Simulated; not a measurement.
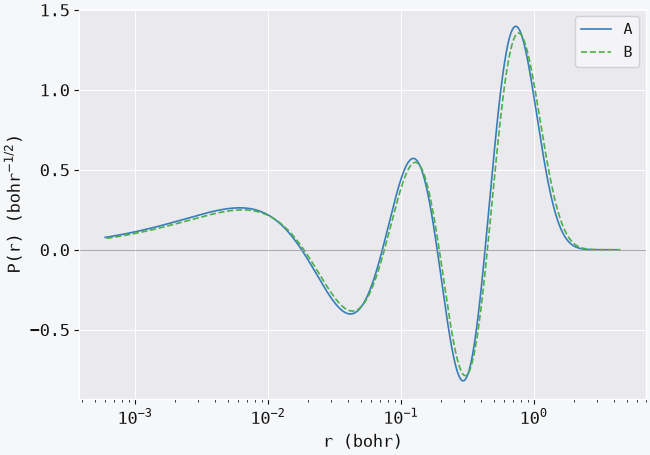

Two nuclei with the same 68 electrons, [Xe] 4f14, were computed: Pb¹⁴⁺; Po¹⁶⁺. All numbers are computed, not measured: scalar-relativistic Kohn-Sham, LB94 model potential, spin-unpolarised, spherical densities, finite nucleus (the in-house radial solver).

The plot shows P(r) = r R(r) of the 5s orbital in both runs (large components where relativistic).

> Which curve belongs to which run?

A is Po¹⁶⁺ (⟨r⟩ = 0.768 bohr, eigenvalue −489.7 eV); B is Pb¹⁴⁺ (⟨r⟩ = 0.811 bohr, eigenvalue −413.0 eV). The larger nuclear charge pulls the orbital in.

Timing: of two timed runs behind this, the shorter took 8.7 s of wall time and the longer 14 s, on one thread (processor not recorded).
